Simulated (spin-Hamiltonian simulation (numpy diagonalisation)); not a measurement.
# Magnetic moment of Cu²⁺ against temperature and field

Computed from a spin Hamiltonian for Cu²⁺ in a powder, as isolated centres without exchange between them. Spin S = 1/2; g = 2.1980, 2.2570 and 2.0262 along x, y and z. χ is taken as moment over field at 0.1 T.

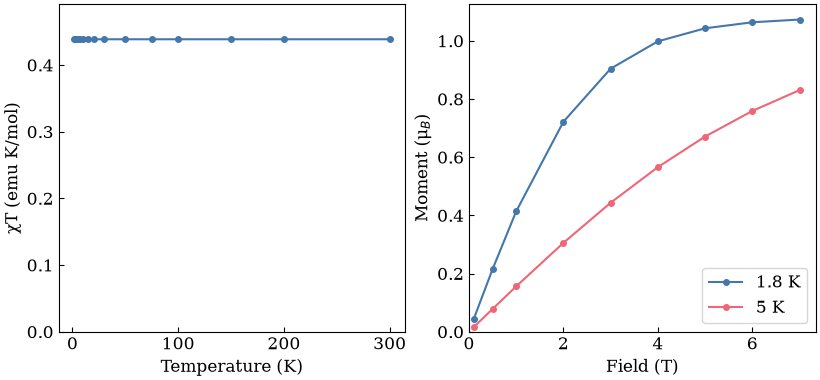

At 300 K χT is 0.439 emu K/mol, an effective moment of 1.87 μ_B. Free spins with S = 1/2 and these g values give the same: N_A μ_B² g² S(S + 1)/3k_B = 0.439. Down to 1.8 K it stays within 1 % of that value: Curie's law holds. At 1.8 K and 7 T the moment is 1.07 μ_B, close to the saturation value g S = 1.08 μ_B.
